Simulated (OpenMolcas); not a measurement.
# C2H10OSi2 (SMILES C[SiH2]O[SiH2]C): HF/ANO-RCC-VDZP (DKH4)

What is the vertical singlet–triplet gap of C2H10OSi2 at HF/ANO-RCC-VDZP (DKH4)? 

The results are computed with OpenMolcas 26.06.

## Step 1: The structure to begin with

The species is C2H10OSi2 (15 atoms), meant as a singlet with charge 0. SMILES: `C[SiH2]O[SiH2]C`. Geometry: relaxed at GFN2-xTB. This is one conformer, not always the lowest.

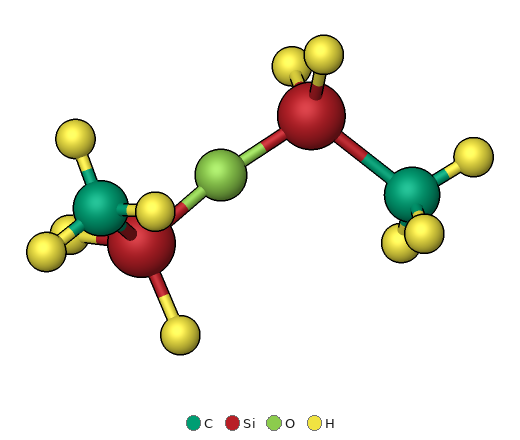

Viewed from a chosen angle; carbon teal, silicon red, oxygen green, hydrogen yellow.

## Step 2: The energy at HF/ANO-RCC-VDZP (DKH4)

coord.xyz

```xyz
15

C     -2.682080     0.179690    -0.144180
Si    -1.208250    -0.649630    -1.001840
O      0.155930     0.120900    -0.590480
Si     1.420140     0.874950     0.085650
C      2.484010    -0.395860     1.006080
H     -2.593150     0.129730     0.938150
H     -2.757810     1.229400    -0.416490
H     -3.616480    -0.300250    -0.419790
H     -1.059140    -2.041510    -0.566990
H     -1.290400    -0.530450    -2.458670
H      2.143690     1.484130    -1.031750
H      0.883960     1.880180     1.008340
H      1.926630    -0.881240     1.803110
H      2.838290    -1.174720     0.335800
H      3.354650     0.074670     1.453070
```

job.input

```
&gateway
  coord=coord.xyz
  basis=ANO-RCC-VDZP
  group=NoSym

&seward
  relativistic=R04O02
  expert

&scf
  prorbitals=0
```

Started as:

```sh
$ export MOLCAS_MEM=1860
$ pymolcas job.input > job.log
```

The program printed (excerpt; [...] marks lines left out):

```text
--- Start Module: gateway ---
[...]
--- Stop Module: gateway /rc=_RC_ALL_IS_WELL_ ---
--- Start Module: seward ---
[...]
 ###    WARNING:  EXPERT option is ON!                                       ###
 ###############################################################################
               SEWARD will generate:
[...]
      Basis functions          128
--- Stop Module: seward /rc=_RC_ALL_IS_WELL_ ---
[...]
--- Start Module: scf ---
[...]
       Convergence after  11 Iterations
[...]
::    Total SCF energy                               -735.7616095788
[...]
      Total spin, S                                     0.0000000000
[...]
      Total electronic charge=   58.000000
      Total            charge=   -0.000000
[...]
      Dipole Moment (debye):
      Origin of the operator (angstrom)=    0.0554    0.0520   -0.2272
                   X= -1.8418E-01               Y= -1.3975E-01               Z=  6.7204E-01           Total=  7.1069E-01
      Quadrupole Moment (debye*angstrom):
[...]
--- Stop Module: scf /rc=_RC_ALL_IS_WELL_ ---
[...]
```

Wall time 71 s (1 thread of Arm Neoverse V1, shared host); peak memory 0.94 GiB.

## Step 3: The triplet, same level

coord.xyz is that of step 2.

job.input

```
&GATEWAY
 COORD
 coord.xyz
 BASIS
 ANO-RCC-VDZP
 GROUP
 NoSym

&SEWARD
 RELATIVISTIC
 R04O02
 EXPERT

&SCF
 UHF
 SPIN
 3
 PRORBITALS
 0
```

Started as:

```sh
$ export MOLCAS_MEM=1860
$ pymolcas job.input > job.log
```

The program printed (excerpt; [...] marks lines left out):

```text
--- Start Module: gateway ---
[...]
--- Stop Module: gateway /rc=_RC_ALL_IS_WELL_ ---
--- Start Module: seward ---
[...]
 ###    WARNING:  EXPERT option is ON!                                       ###
 ###############################################################################
               SEWARD will generate:
[...]
      Basis functions          128
--- Stop Module: seward /rc=_RC_ALL_IS_WELL_ ---
[...]
--- Start Module: scf ---
[...]
       Convergence after  59 Iterations
[...]
::    Total SCF energy                               -735.4606531697
[...]
      Total spin, S                                     1.0051319066
[...]
      Total electronic charge=   58.000000
      Total            charge=   -0.000000
[...]
      Dipole Moment (debye):
      Origin of the operator (angstrom)=    0.0554    0.0520   -0.2272
                   X=  2.7004E-02               Y=  9.9904E-03               Z= -1.2977E-01           Total=  1.3292E-01
      Quadrupole Moment (debye*angstrom):
[...]
--- Stop Module: scf /rc=_RC_ALL_IS_WELL_ ---
[...]
```

Run time: 2.1 min. Hardware: 1 thread of Arm Neoverse V1, shared host; peak memory 0.94 GiB.

## Step 4: Outcome

At HF/ANO-RCC-VDZP (DKH4):

```
                                        quantity          value
                           singlet: total energy  -735.76161 Eh
                          singlet: dipole moment         0.71 D
                            singlet: HOMO energy      -11.52 eV
                            singlet: LUMO energy        2.24 eV
                          singlet: HOMO–LUMO gap       13.77 eV
                           triplet: total energy  -735.46065 Eh
                          triplet: dipole moment         0.13 D
     triplet: HOMO energy (highest over α and β)       -2.10 eV
                                   triplet: ⟨S²⟩          2.015
vertical energy of the triplet above the singlet       8.189 eV
```

**Reading.** At this shape the triplet lies 8.19 eV (790 kJ/mol) above the singlet.
